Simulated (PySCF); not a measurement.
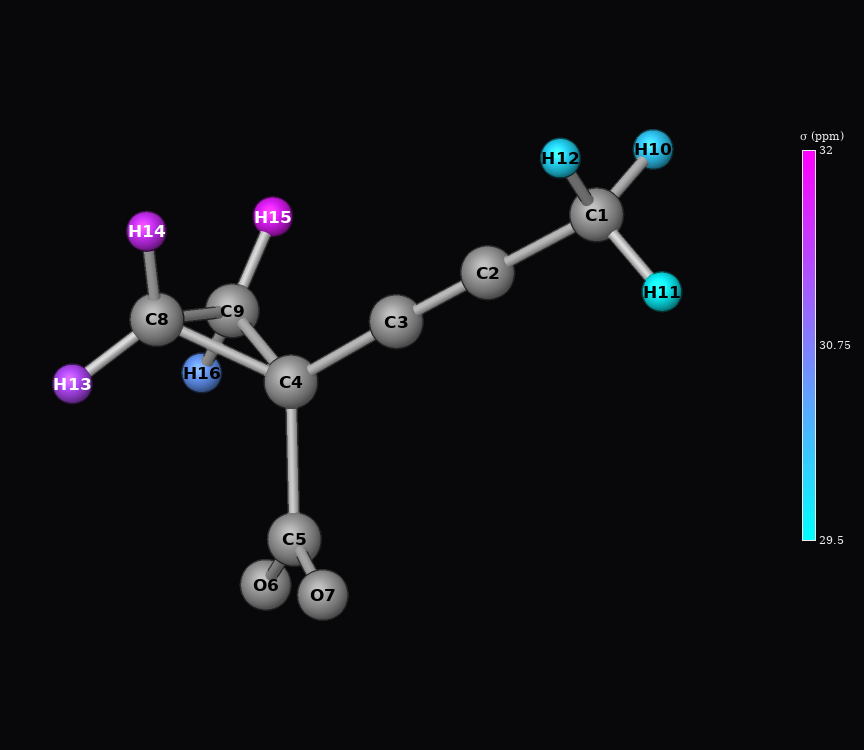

Atoms are coloured by their isotropic NMR shieldings (H only, the others grey). Charge −1, singlet. Geometry: an image of a reaction path computed with GFN2-xTB, not a minimum. Level of theory: GIAO PBE0/pcSseg-1 NMR shielding, non-relativistic, gas phase (PySCF 2.14.0).

Which H atom is the most shielded (lowest chemical shift)?

Answer. H15 (31.75 ppm).

Which H atom is the least shielded (highest chemical shift)?

Answer. H11 (29.60 ppm).

How wide is the range of H shifts?

Answer. 2.15 ppm.

Give the isotropic NMR shieldings of the H atoms atom by atom.

| atom | σ (ppm) |
| --- | --- |
| H10 | 29.97 |
| H11 | 29.60 |
| H12 | 29.84 |
| H13 | 31.28 |
| H14 | 31.54 |
| H15 | 31.75 |
| H16 | 30.49 |

Timing: the PBE0/pcSseg-1 NMR shielding run behind this (16 atoms in its input) needed 35 s of wall time on one thread of Intel Xeon Platinum 8375C, with a peak memory of 0.85 GiB. The host was shared with other jobs, which can slow a run.
